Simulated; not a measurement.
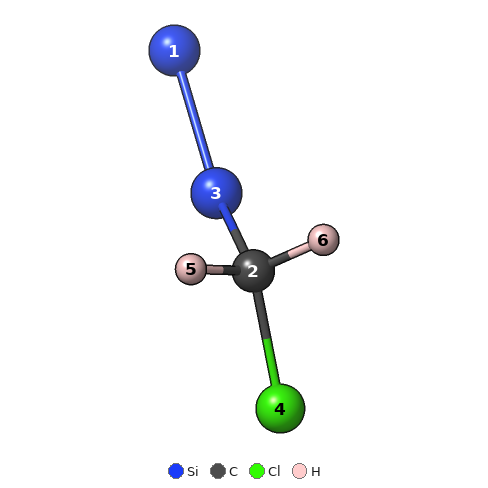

Numbered structure. The species has charge −1 and is a spin singlet. The geometry was computed by an optimisation with PBE0-D4/def2-TZVPD. No frequency run is at hand to confirm it as a minimum.

Give these bond angles: Si3–C2–Cl4, Si3–C2–H5, Cl4–C2–H5, H5–C2–H6, Si1–Si3–C2.

```csv
angle,degrees
Si3–C2–Cl4,116.1
Si3–C2–H5,110.8
Cl4–C2–H5,104.9
H5–C2–H6,108.9
Si1–Si3–C2,148.2
```

A run of the PBE0-D4/def2-TZVPD calculation behind this (6 atoms in its input) needed 58 s on 2 threads of Arm Neoverse V2. The host was shared with other jobs. The program was a development build.
